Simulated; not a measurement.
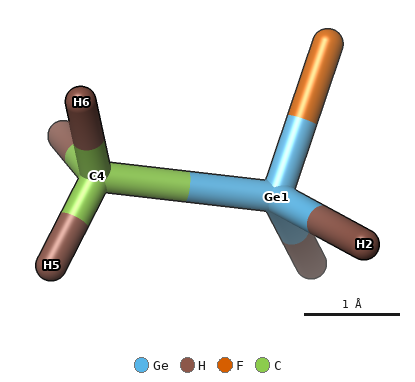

Fig. 1: The input geometry (stick view, seen at a tilt; atoms are numbered from 1 in the order of the input). Sticks mark near contacts.

## Run report: CH$_{5}$FGe, molecular dynamics (part 1 of 2)

CH$_{5}$FGe, computed with RKS PBE0-D4/def2-SVP.

It belongs to a series of runs on one base structure; here: dynamics from the last frame of an earlier run. Figures and captions count atoms from 1; the log counts them from 0 in places.

## Input
```yaml
crystal:
  periodic: [false, false, false]
  atoms:
    - { symbol: Ge, position_ang: [-0.11185, -0.008283, -0.017691] }
    - { symbol: H, position_ang: [-0.17328, -0.265889, 1.53005] }
    - { symbol: F, position_ang: [1.570688, 0.16476, -0.290674] }
    - { symbol: C, position_ang: [-0.84506, 1.678327, -0.651044] }
    - { symbol: H, position_ang: [-1.915523, 1.792587, -0.420849] }
    - { symbol: H, position_ang: [-0.280124, 2.552232, -0.25515] }
    - { symbol: H, position_ang: [-0.591546, 1.619145, -1.693166] }
    - { symbol: H, position_ang: [-0.479807, -1.294408, -0.808754] }
basis:
  gaussian: { orbitals: def2-SVP }
hamiltonian:
  xc: pbe0
  dispersion: d4
md:
  timestep: 0.5
  n_steps: 100
  ensemble: nvt_nose_hoover
  temperature: 300.0
  initial_velocities: maxwell_boltzmann
  seed: 634176
  nose_hoover: { tau: 20.0, chain_length: 1 }
```

Launched with:
```bash
dft run input.yaml --threads 2 --pin off --max-ram 3072MiB --backend cpu --events-out ev --progress --plain --runs-dir out
```

## What the program printed
```
Engine: dft, aarch64-unknown-linux-gnu
Functional definition: PBE0
  parameter a = 0.25
  parameter kappa = 0.804
  parameter beta = 0.06672455060314922
  exchange = (1 - a)*pbe_x(kappa = kappa, mu = beta*pi^2/3) + a*exact_x
  correlation = pbe_c(beta = beta)
915 factors; integrals over basis functions are off by at most 3.9e-4 eV
mean field evaluation 1: about -60328.3406 eV, gradient 5.0e1 eV
mean field evaluation 2: about -60324.9084 eV, gradient 6.5e1 eV
mean field evaluation 4: about -60333.2723 eV, gradient 2.5e0 eV
mean field evaluation 8: about -60333.2949 eV, gradient 6.5e-2 eV
mean field -60333.29494012 eV, -2217.2076936732 hartree, gradient 5.6e-5 eV, S^2 0.000000; 0 other end points of the search recorded, 0 dependent functions left out
the calculation of the forces begins
reference -60333.29496509 eV, -2217.2076945909 hartree; 26, 26 occupied and 59, 59 virtual orbitals, 915 factors
md step     0: t =     0.00 fs  T =   300.0 K  F+E_penalty+E_count = -60333.38696829 eV  E_kin = 0.232668 eV  conserved = -60333.15430029 eV  (23 SCF iters)
these checks for a lower state are left out or cut short: starts, cluster_reference, orbital_swaps, neighbouring_geometries, increment
915 factors; integrals over basis functions are off by at most 3.7e-4 eV
mean field evaluation 16: about -60333.3112 eV, gradient 2.5e-3 eV
mean field -60333.32095155 eV, -2217.2086495757 hartree, gradient 9.9e-6 eV, S^2 0.000000; 0 other end points of the search recorded, 0 dependent functions left out
the calculation of the forces begins
reference -60333.32097647 eV, -2217.2086504915 hartree; 26, 26 occupied and 59, 59 virtual orbitals, 915 factors
md step     1: t =     0.50 fs  T =   333.2 K  F+E_penalty+E_count = -60333.41301667 eV  E_kin = 0.258407 eV  conserved = -60333.15460480 eV  (27 SCF iters)
[... from here on the SCF iterations and repeated set-up lines of each step are left out, up to the last step ...]
md step     2: t =     1.00 fs  T =   345.8 K  F+E_penalty+E_count = -60333.42274479 eV  E_kin = 0.268174 eV  conserved = -60333.15452847 eV  (27 SCF iters)
md step     3: t =     1.50 fs  T =   339.0 K  F+E_penalty+E_count = -60333.41716876 eV  E_kin = 0.262893 eV  conserved = -60333.15414624 eV  (28 SCF iters)
md step     4: t =     2.00 fs  T =   320.0 K  F+E_penalty+E_count = -60333.40205016 eV  E_kin = 0.248145 eV  conserved = -60333.15365292 eV  (28 SCF iters)
md step     5: t =     2.50 fs  T =   298.2 K  F+E_penalty+E_count = -60333.38494841 eV  E_kin = 0.231303 eV  conserved = -60333.15325826 eV  (27 SCF iters)
md step     6: t =     3.00 fs  T =   281.6 K  F+E_penalty+E_count = -60333.37201963 eV  E_kin = 0.218427 eV  conserved = -60333.15308019 eV  (27 SCF iters)
md step     7: t =     3.50 fs  T =   273.9 K  F+E_penalty+E_count = -60333.36615358 eV  E_kin = 0.212428 eV  conserved = -60333.15310780 eV  (28 SCF iters)
md step     8: t =     4.00 fs  T =   274.7 K  F+E_penalty+E_count = -60333.36702841 eV  E_kin = 0.213079 eV  conserved = -60333.15325079 eV  (28 SCF iters)
md step     9: t =     4.50 fs  T =   281.4 K  F+E_penalty+E_count = -60333.37239535 eV  E_kin = 0.218214 eV  conserved = -60333.15342216 eV  (28 SCF iters)
md step    10: t =     5.00 fs  T =   290.1 K  F+E_penalty+E_count = -60333.37941201 eV  E_kin = 0.225027 eV  conserved = -60333.15358106 eV  (28 SCF iters)
md step    11: t =     5.50 fs  T =   297.6 K  F+E_penalty+E_count = -60333.38536116 eV  E_kin = 0.230800 eV  conserved = -60333.15371975 eV  (28 SCF iters)
md step    12: t =     6.00 fs  T =   300.7 K  F+E_penalty+E_count = -60333.38788588 eV  E_kin = 0.233182 eV  conserved = -60333.15382839 eV  (27 SCF iters)
md step    13: t =     6.50 fs  T =   297.1 K  F+E_penalty+E_count = -60333.38522854 eV  E_kin = 0.230446 eV  conserved = -60333.15387230 eV  (27 SCF iters)
md step    14: t =     7.00 fs  T =   286.3 K  F+E_penalty+E_count = -60333.37677919 eV  E_kin = 0.222036 eV  conserved = -60333.15380241 eV  (27 SCF iters)
md step    15: t =     7.50 fs  T =   269.8 K  F+E_penalty+E_count = -60333.36377710 eV  E_kin = 0.209228 eV  conserved = -60333.15359298 eV  (28 SCF iters)
md step    16: t =     8.00 fs  T =   251.9 K  F+E_penalty+E_count = -60333.34960662 eV  E_kin = 0.195374 eV  conserved = -60333.15328651 eV  (24 SCF iters)
md step    17: t =     8.50 fs  T =   238.7 K  F+E_penalty+E_count = -60333.33905567 eV  E_kin = 0.185150 eV  conserved = -60333.15300682 eV  (28 SCF iters)
md step    18: t =     9.00 fs  T =   235.5 K  F+E_penalty+E_count = -60333.33639530 eV  E_kin = 0.182680 eV  conserved = -60333.15290890 eV  (28 SCF iters)
md step    19: t =     9.50 fs  T =   244.1 K  F+E_penalty+E_count = -60333.34306283 eV  E_kin = 0.189319 eV  conserved = -60333.15308012 eV  (28 SCF iters)
md step    20: t =    10.00 fs  T =   261.0 K  F+E_penalty+E_count = -60333.35639511 eV  E_kin = 0.202460 eV  conserved = -60333.15346613 eV  (28 SCF iters)
md step    21: t =    10.50 fs  T =   279.0 K  F+E_penalty+E_count = -60333.37046600 eV  E_kin = 0.216347 eV  conserved = -60333.15389160 eV  (28 SCF iters)
md step    22: t =    11.00 fs  T =   289.6 K  F+E_penalty+E_count = -60333.37873326 eV  E_kin = 0.224621 eV  conserved = -60333.15415934 eV  (27 SCF iters)
md step    23: t =    11.50 fs  T =   287.8 K  F+E_penalty+E_count = -60333.37702974 eV  E_kin = 0.223212 eV  conserved = -60333.15415486 eV  (28 SCF iters)
md step    24: t =    12.00 fs  T =   273.4 K  F+E_penalty+E_count = -60333.36532406 eV  E_kin = 0.212060 eV  conserved = -60333.15389621 eV  (28 SCF iters)
md step    25: t =    12.50 fs  T =   251.3 K  F+E_penalty+E_count = -60333.34748665 eV  E_kin = 0.194905 eV  conserved = -60333.15351182 eV  (28 SCF iters)
md step    26: t =    13.00 fs  T =   228.8 K  F+E_penalty+E_count = -60333.32936105 eV  E_kin = 0.177431 eV  conserved = -60333.15317066 eV  (29 SCF iters)
md step    27: t =    13.50 fs  T =   212.5 K  F+E_penalty+E_count = -60333.31620022 eV  E_kin = 0.164778 eV  conserved = -60333.15299848 eV  (28 SCF iters)
md step    28: t =    14.00 fs  T =   205.8 K  F+E_penalty+E_count = -60333.31071796 eV  E_kin = 0.159642 eV  conserved = -60333.15302922 eV  (28 SCF iters)
md step    29: t =    14.50 fs  T =   208.5 K  F+E_penalty+E_count = -60333.31250059 eV  E_kin = 0.161675 eV  conserved = -60333.15321465 eV  (28 SCF iters)
md step    30: t =    15.00 fs  T =   216.7 K  F+E_penalty+E_count = -60333.31867135 eV  E_kin = 0.168097 eV  conserved = -60333.15347299 eV  (28 SCF iters)
md step    31: t =    15.50 fs  T =   225.5 K  F+E_penalty+E_count = -60333.32512489 eV  E_kin = 0.174882 eV  conserved = -60333.15373067 eV  (28 SCF iters)
md step    32: t =    16.00 fs  T =   229.4 K  F+E_penalty+E_count = -60333.32770433 eV  E_kin = 0.177919 eV  conserved = -60333.15393454 eV  (28 SCF iters)
md step    33: t =    16.50 fs  T =   224.3 K  F+E_penalty+E_count = -60333.32310974 eV  E_kin = 0.173930 eV  conserved = -60333.15404122 eV  (28 SCF iters)
md step    34: t =    17.00 fs  T =   207.9 K  F+E_penalty+E_count = -60333.30965182 eV  E_kin = 0.161239 eV  conserved = -60333.15400656 eV  (24 SCF iters)
md step    35: t =    17.50 fs  T =   181.1 K  F+E_penalty+E_count = -60333.28796530 eV  E_kin = 0.140481 eV  conserved = -60333.15379434 eV  (27 SCF iters)
md step    36: t =    18.00 fs  T =   148.4 K  F+E_penalty+E_count = -60333.26152482 eV  E_kin = 0.115096 eV  conserved = -60333.15340911 eV  (28 SCF iters)
md step    37: t =    18.50 fs  T =   117.5 K  F+E_penalty+E_count = -60333.23647980 eV  E_kin = 0.091131 eV  conserved = -60333.15293466 eV  (28 SCF iters)
md step    38: t =    19.00 fs  T =    97.8 K  F+E_penalty+E_count = -60333.22027447 eV  E_kin = 0.075874 eV  conserved = -60333.15253911 eV  (28 SCF iters)
md step    39: t =    19.50 fs  T =    97.1 K  F+E_penalty+E_count = -60333.21904492 eV  E_kin = 0.075338 eV  conserved = -60333.15241073 eV  (23 SCF iters)
md step    40: t =    20.00 fs  T =   118.0 K  F+E_penalty+E_count = -60333.23478291 eV  E_kin = 0.091537 eV  conserved = -60333.15264456 eV  (22 SCF iters)
md step    41: t =    20.50 fs  T =   156.2 K  F+E_penalty+E_count = -60333.26392505 eV  E_kin = 0.121125 eV  conserved = -60333.15316369 eV  (28 SCF iters)
md step    42: t =    21.00 fs  T =   201.7 K  F+E_penalty+E_count = -60333.29850387 eV  E_kin = 0.156462 eV  conserved = -60333.15374738 eV  (28 SCF iters)
md step    43: t =    21.50 fs  T =   243.4 K  F+E_penalty+E_count = -60333.32946869 eV  E_kin = 0.188766 eV  conserved = -60333.15414595 eV  (28 SCF iters)
md step    44: t =    22.00 fs  T =   273.1 K  F+E_penalty+E_count = -60333.35048638 eV  E_kin = 0.211790 eV  conserved = -60333.15420478 eV  (27 SCF iters)
md step    45: t =    22.50 fs  T =   289.1 K  F+E_penalty+E_count = -60333.36034548 eV  E_kin = 0.224193 eV  conserved = -60333.15393384 eV  (28 SCF iters)
md step    46: t =    23.00 fs  T =   295.9 K  F+E_penalty+E_count = -60333.36286177 eV  E_kin = 0.229519 eV  conserved = -60333.15350107 eV  (28 SCF iters)
md step    47: t =    23.50 fs  T =   301.5 K  F+E_penalty+E_count = -60333.36437566 eV  E_kin = 0.233820 eV  conserved = -60333.15314468 eV  (27 SCF iters)
md step    48: t =    24.00 fs  T =   312.3 K  F+E_penalty+E_count = -60333.37017185 eV  E_kin = 0.242219 eV  conserved = -60333.15303770 eV  (27 SCF iters)
md step    49: t =    24.50 fs  T =   330.5 K  F+E_penalty+E_count = -60333.38183463 eV  E_kin = 0.256326 eV  conserved = -60333.15319370 eV  (27 SCF iters)
md step    50: t =    25.00 fs  T =   353.1 K  F+E_penalty+E_count = -60333.39693920 eV  E_kin = 0.273867 eV  conserved = -60333.15348727 eV  (28 SCF iters)
md step    51: t =    25.50 fs  T =   374.3 K  F+E_penalty+E_count = -60333.41082744 eV  E_kin = 0.290323 eV  conserved = -60333.15376264 eV  (28 SCF iters)
md step    52: t =    26.00 fs  T =   388.3 K  F+E_penalty+E_count = -60333.41894881 eV  E_kin = 0.301174 eV  conserved = -60333.15392412 eV  (24 SCF iters)
md step    53: t =    26.50 fs  T =   391.3 K  F+E_penalty+E_count = -60333.41841378 eV  E_kin = 0.303458 eV  conserved = -60333.15395103 eV  (29 SCF iters)
md step    54: t =    27.00 fs  T =   382.1 K  F+E_penalty+E_count = -60333.40846056 eV  E_kin = 0.296308 eV  conserved = -60333.15385863 eV  (28 SCF iters)
md step    55: t =    27.50 fs  T =   362.2 K  F+E_penalty+E_count = -60333.39033446 eV  E_kin = 0.280892 eV  conserved = -60333.15366110 eV  (28 SCF iters)
md step    56: t =    28.00 fs  T =   335.6 K  F+E_penalty+E_count = -60333.36709965 eV  E_kin = 0.260240 eV  conserved = -60333.15336391 eV  (28 SCF iters)
md step    57: t =    28.50 fs  T =   308.2 K  F+E_penalty+E_count = -60333.34345531 eV  E_kin = 0.239033 eV  conserved = -60333.15299938 eV  (29 SCF iters)
md step    58: t =    29.00 fs  T =   287.5 K  F+E_penalty+E_count = -60333.32513722 eV  E_kin = 0.222969 eV  conserved = -60333.15265313 eV  (28 SCF iters)
md step    59: t =    29.50 fs  T =   280.3 K  F+E_penalty+E_count = -60333.31750458 eV  E_kin = 0.217355 eV  conserved = -60333.15246389 eV  (28 SCF iters)
md step    60: t =    30.00 fs  T =   290.2 K  F+E_penalty+E_count = -60333.32341892 eV  E_kin = 0.225030 eV  conserved = -60333.15255606 eV  (28 SCF iters)
md step    61: t =    30.50 fs  T =   315.3 K  F+E_penalty+E_count = -60333.34137478 eV  E_kin = 0.244563 eV  conserved = -60333.15295407 eV  (28 SCF iters)
md step    62: t =    31.00 fs  T =   348.0 K  F+E_penalty+E_count = -60333.36515608 eV  E_kin = 0.269904 eV  conserved = -60333.15354038 eV  (28 SCF iters)
md step    63: t =    31.50 fs  T =   376.7 K  F+E_penalty+E_count = -60333.38564792 eV  E_kin = 0.292130 eV  conserved = -60333.15409526 eV  (27 SCF iters)
md step    64: t =    32.00 fs  T =   390.3 K  F+E_penalty+E_count = -60333.39421423 eV  E_kin = 0.302728 eV  conserved = -60333.15439373 eV  (28 SCF iters)
md step    65: t =    32.50 fs  T =   383.0 K  F+E_penalty+E_count = -60333.38618317 eV  E_kin = 0.297030 eV  conserved = -60333.15430088 eV  (28 SCF iters)
md step    66: t =    33.00 fs  T =   356.2 K  F+E_penalty+E_count = -60333.36292842 eV  E_kin = 0.276284 eV  conserved = -60333.15383882 eV  (27 SCF iters)
md step    67: t =    33.50 fs  T =   318.9 K  F+E_penalty+E_count = -60333.33152544 eV  E_kin = 0.247336 eV  conserved = -60333.15319248 eV  (27 SCF iters)
md step    68: t =    34.00 fs  T =   283.5 K  F+E_penalty+E_count = -60333.30189330 eV  E_kin = 0.219853 eV  conserved = -60333.15263750 eV  (29 SCF iters)
md step    69: t =    34.50 fs  T =   260.8 K  F+E_penalty+E_count = -60333.28258661 eV  E_kin = 0.202242 eV  conserved = -60333.15239584 eV  (27 SCF iters)
md step    70: t =    35.00 fs  T =   255.7 K  F+E_penalty+E_count = -60333.27739609 eV  E_kin = 0.198341 eV  conserved = -60333.15251589 eV  (24 SCF iters)
md step    71: t =    35.50 fs  T =   266.3 K  F+E_penalty+E_count = -60333.28451145 eV  E_kin = 0.206556 eV  conserved = -60333.15287796 eV  (28 SCF iters)
md step    72: t =    36.00 fs  T =   285.5 K  F+E_penalty+E_count = -60333.29821861 eV  E_kin = 0.221410 eV  conserved = -60333.15330473 eV  (28 SCF iters)
md step    73: t =    36.50 fs  T =   304.4 K  F+E_penalty+E_count = -60333.31157995 eV  E_kin = 0.236109 eV  conserved = -60333.15366348 eV  (28 SCF iters)
md step    74: t =    37.00 fs  T =   315.5 K  F+E_penalty+E_count = -60333.31857959 eV  E_kin = 0.244661 eV  conserved = -60333.15389004 eV  (27 SCF iters)
md step    75: t =    37.50 fs  T =   313.4 K  F+E_penalty+E_count = -60333.31528214 eV  E_kin = 0.243086 eV  conserved = -60333.15395837 eV  (27 SCF iters)
md step    76: t =    38.00 fs  T =   296.6 K  F+E_penalty+E_count = -60333.30036177 eV  E_kin = 0.229998 eV  conserved = -60333.15385168 eV  (27 SCF iters)
md step    77: t =    38.50 fs  T =   266.8 K  F+E_penalty+E_count = -60333.27539014 eV  E_kin = 0.206911 eV  conserved = -60333.15356514 eV  (28 SCF iters)
md step    78: t =    39.00 fs  T =   229.8 K  F+E_penalty+E_count = -60333.24484786 eV  E_kin = 0.178234 eV  conserved = -60333.15313550 eV  (28 SCF iters)
md step    79: t =    39.50 fs  T =   194.1 K  F+E_penalty+E_count = -60333.21544887 eV  E_kin = 0.150573 eV  conserved = -60333.15266966 eV  (28 SCF iters)
md step    80: t =    40.00 fs  T =   168.9 K  F+E_penalty+E_count = -60333.19440397 eV  E_kin = 0.131015 eV  conserved = -60333.15233470 eV  (28 SCF iters)
md step    81: t =    40.50 fs  T =   160.7 K  F+E_penalty+E_count = -60333.18683637 eV  E_kin = 0.124609 eV  conserved = -60333.15228740 eV  (28 SCF iters)
md step    82: t =    41.00 fs  T =   170.3 K  F+E_penalty+E_count = -60333.19341405 eV  E_kin = 0.132089 eV  conserved = -60333.15257807 eV  (28 SCF iters)
md step    83: t =    41.50 fs  T =   192.3 K  F+E_penalty+E_count = -60333.20961416 eV  E_kin = 0.149150 eV  conserved = -60333.15309958 eV  (28 SCF iters)
md step    84: t =    42.00 fs  T =   216.6 K  F+E_penalty+E_count = -60333.22736026 eV  E_kin = 0.167999 eV  conserved = -60333.15362651 eV  (28 SCF iters)
md step    85: t =    42.50 fs  T =   233.0 K  F+E_penalty+E_count = -60333.23847709 eV  E_kin = 0.180681 eV  conserved = -60333.15391440 eV  (28 SCF iters)
md step    86: t =    43.00 fs  T =   235.7 K  F+E_penalty+E_count = -60333.23847081 eV  E_kin = 0.182770 eV  conserved = -60333.15380186 eV  (28 SCF iters)
md step    87: t =    43.50 fs  T =   226.7 K  F+E_penalty+E_count = -60333.22899577 eV  E_kin = 0.175805 eV  conserved = -60333.15329805 eV  (28 SCF iters)
md step    88: t =    44.00 fs  T =   215.6 K  F+E_penalty+E_count = -60333.21770775 eV  E_kin = 0.167176 eV  conserved = -60333.15260911 eV  (24 SCF iters)
md step    89: t =    44.50 fs  T =   215.4 K  F+E_penalty+E_count = -60333.21510247 eV  E_kin = 0.167092 eV  conserved = -60333.15206678 eV  (28 SCF iters)
md step    90: t =    45.00 fs  T =   236.9 K  F+E_penalty+E_count = -60333.22949101 eV  E_kin = 0.183740 eV  conserved = -60333.15194436 eV  (27 SCF iters)
md step    91: t =    45.50 fs  T =   282.7 K  F+E_penalty+E_count = -60333.26283621 eV  E_kin = 0.219247 eV  conserved = -60333.15228734 eV  (28 SCF iters)
md step    92: t =    46.00 fs  T =   346.6 K  F+E_penalty+E_count = -60333.30994892 eV  E_kin = 0.268792 eV  conserved = -60333.15290324 eV  (28 SCF iters)
md step    93: t =    46.50 fs  T =   416.5 K  F+E_penalty+E_count = -60333.36118706 eV  E_kin = 0.323042 eV  conserved = -60333.15352627 eV  (28 SCF iters)
md step    94: t =    47.00 fs  T =   479.6 K  F+E_penalty+E_count = -60333.40642694 eV  E_kin = 0.371937 eV  conserved = -60333.15397359 eV  (27 SCF iters)
md step    95: t =    47.50 fs  T =   525.6 K  F+E_penalty+E_count = -60333.43801053 eV  E_kin = 0.407625 eV  conserved = -60333.15418250 eV  (27 SCF iters)
md step    96: t =    48.00 fs  T =   549.1 K  F+E_penalty+E_count = -60333.45196427 eV  E_kin = 0.425827 eV  conserved = -60333.15416147 eV  (27 SCF iters, 3 dispersion substeps)
md step    97: t =    48.50 fs  T =   549.3 K  F+E_penalty+E_count = -60333.44807885 eV  E_kin = 0.426054 eV  conserved = -60333.15393510 eV  (27 SCF iters, 3 dispersion substeps)
md step    98: t =    49.00 fs  T =   530.4 K  F+E_penalty+E_count = -60333.42959505 eV  E_kin = 0.411363 eV  conserved = -60333.15353274 eV  (27 SCF iters, 3 dispersion substeps)
md step    99: t =    49.50 fs  T =   500.1 K  F+E_penalty+E_count = -60333.40268791 eV  E_kin = 0.387832 eV  conserved = -60333.15301244 eV  (27 SCF iters, 3 dispersion substeps)
these checks for a lower state are left out or cut short: starts, cluster_reference, orbital_swaps, neighbouring_geometries, increment
915 factors; integrals over basis functions are off by at most 5.2e-4 eV
mean field -60333.28343216 eV, -2217.2072707636 hartree, gradient 9.6e-6 eV, S^2 0.000000; 0 other end points of the search recorded, 0 dependent functions left out
the calculation of the forces begins
reference -60333.28345697 eV, -2217.2072716754 hartree; 26, 26 occupied and 59, 59 virtual orbitals, 915 factors
915 factors; integrals over basis functions are off by at most 5.2e-4 eV
mean field evaluation 800: about -60333.2834 eV, gradient 4.3e-3 eV
mean field -60333.28343216 eV, -2217.2072707636 hartree, gradient 9.6e-6 eV, S^2 0.000000; 1 other end points of the search recorded, 0 dependent functions left out
the calculation of the forces begins
reference -60333.28345697 eV, -2217.2072716754 hartree; 26, 26 occupied and 59, 59 virtual orbitals, 915 factors
md step   100: t =    50.00 fs  T =   468.7 K  F+E_penalty+E_count = -60333.37543852 eV  E_kin = 0.363478 eV  conserved = -60333.15248926 eV  (24 SCF iters, 3 dispersion substeps)
```

Time and hardware: the PBE0-D4/def2-SVP dynamics run behind this (8 atoms in its input) took 2.7 min of wall time on 2 threads of Arm Neoverse V1, with a peak memory of 0.17 GiB. The host was shared with other jobs. The program was a development build.
